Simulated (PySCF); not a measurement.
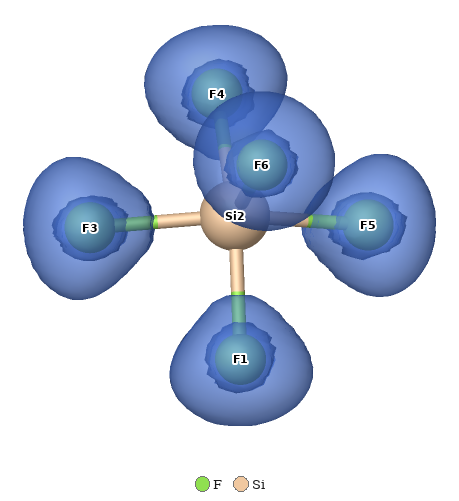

Figure 1: F5Si (charge −1). Isosurface of the ELF at 0.75 (blue), seen at a tilt. Core shells and regions of very low density are left out.

Geometry: B3LYP-D3(BJ)/def2-SVP; a saddle point, not a minimum.

Method: PBE0/pcSseg-1, SCF density, gas phase, non-relativistic in PySCF 2.14.0.

```yaml
atoms:
  - { symbol: F, position_ang: [-0.5871, 1.5744, -0.0684] }
  - { symbol: Si, position_ang: [0.0152, 0.0135, -0.0291] }
  - { symbol: F, position_ang: [1.4308, 0.6564, 0.5891] }
  - { symbol: F, position_ang: [0.9321, -1.2717, -0.5839] }
  - { symbol: F, position_ang: [-1.0978, -0.3645, -1.2205] }
  - { symbol: F, position_ang: [-0.6931, -0.6081, 1.3128] }
```

Question: Where are the electrons localised?

Answer: At this value the surface marks out five regions wrapped around F (its lone pairs, merged into a ring or cap).

Values along some short contacts:
Si–F (1.64 Å): the ELF peaks at about 0.85 in the valence shell of F, 0.6 Å from its nucleus, and is about 0.55 at the midpoint.

Cost: the PBE0/pcSseg-1 NMR shielding run behind this (6 atoms in its input) took 5.2 s of wall time on one thread of Intel Xeon 6975P-C, with a peak memory of 0.5 GiB. The host was shared with other jobs.
